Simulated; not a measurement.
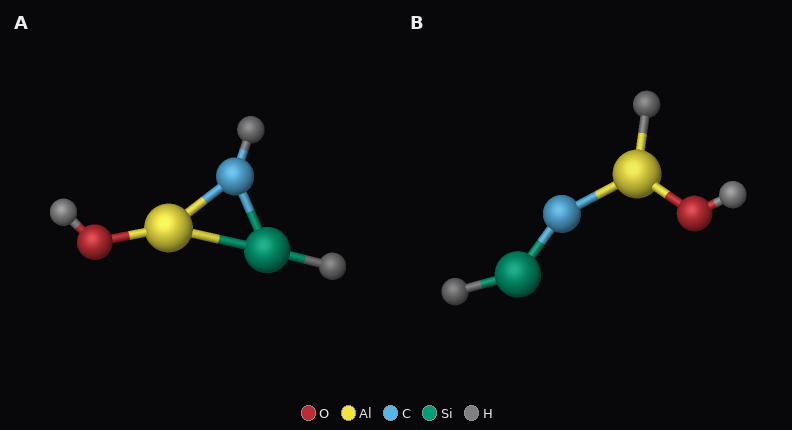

2 stationary structures of one formula. Geometries: PBE0-D4/def2-TZVP. Electronic energies: PBE0-D4/def2-TZVP, without zero-point energy. No frequency run is at hand to confirm each as a minimum. Each is one conformer, not always the lowest.

Rank them by energy, lowest first.

Answer. A is lowest (Cs); B lies 161.3 kJ/mol above it (Cs).

Give E(B) − E(A) in kJ/mol at these levels too: PBE-D4/def2-TZVPP; PBE0-D4/def2-TZVP; PBE0-D4/def2-TZVPP; ωB97M-V/def2-TZVPP; B3LYP-D4/def2-TZVPP; r2SCAN-D4/def2-TZVPP; RHF-CCSD(T) (frozen core)/def2-TZVPP.

```csv
level,E(B) − E(A) (kJ/mol)
PBE-D4/def2-TZVPP,+145.3
PBE0-D4/def2-TZVP,+161.3
PBE0-D4/def2-TZVPP,+161.9
ωB97M-V/def2-TZVPP,+148.0
B3LYP-D4/def2-TZVPP,+130.1
r2SCAN-D4/def2-TZVPP,+147.7
RHF-CCSD(T) (frozen core)/def2-TZVPP,+119.5
```

Time and hardware: 14 timed runs behind this (inputs of 7 atoms) needed 1.7 to 43 s of wall time each (median 3.9 s), on 2 threads of Arm Neoverse V1 or Arm Neoverse V2. The hosts were shared with other jobs. The program was a development build.
